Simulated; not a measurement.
# SiH4O (singlet): inputs that go wrong at distance O1–H3 along a hydrogen transfer = 1.525 Å

1 input is run for SiH4O (singlet) as typed; the log has to tell whether the result can be used and what must change.

The runs use an electronic-structure code, Gaussian basis; the settings change from run to run.

### 1 The system

The geometry derives from fragments relaxed apart (PBE0/def2-TZVP) and kept rigid, so it is no stationary point. A hydrogen atom is moved between rigid fragments.

6 atoms, charge 0, spin multiplicity 1.

Atoms are counted from 1 here; the program's logs count them from 0.

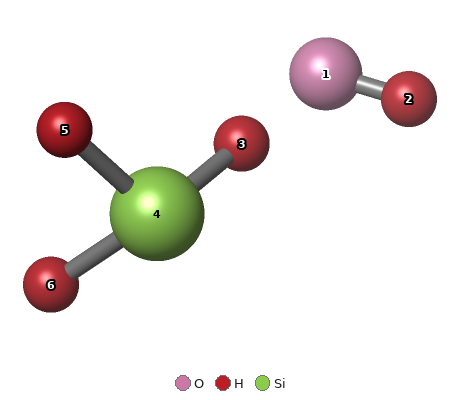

The geometry (oxygen pink, hydrogen red, silicon green); atoms are numbered from 1 in the order of the file.

### 2 Attempt 1

in.yaml

```yaml
crystal:
  periodic: [false, false, false]
  atoms:
    - {symbol: O, position_ang: [-1.966055, 0.017219, 0.000000]}
    - {symbol: H, position_ang: [-2.215365, 0.943795, 0.000000]}
    - {symbol: H, position_ang: [-0.441055, 0.017219, 0.000000]}
    - {symbol: Si, position_ang: [1.092945, 0.017219, 0.000000]}
    - {symbol: H, position_ang: [1.705125, -0.857065, 1.090012]}
    - {symbol: H, position_ang: [1.705125, -0.857065, -1.090012]}
basis:
  gaussian: {orbitals: cc-pVDZ}
hamiltonian: {xc: pbe}
correlation: {active_space: {window: {electrons: 2, orbitals: 2}}}
accuracy: high
```

Command:

```sh
$ dft run in.yaml --threads 1 --pin off --events-out ev --progress --plain --max-ram 2393MiB
```

The log of the run:

```text
Error: invalid value for `correlation.active_space`: it starts from restricted Hartree–Fock orbitals; set hamiltonian.xc: hf without magnetization.spin_polarized
```

Wall time 0.03 s (1 thread of Arm Neoverse V2, shared host).

Diagnosis: The run was refused. An active space is asked on a functional's orbitals. Cure: start from Hartree-Fock.

### 3 How the runs ended

```csv
attempt,level,ended,cause,time
1,"CASSCF(2,2)/cc-pVDZ",refused,an active space is asked on a functional's orbitals,0.03 s
```

1 refused.
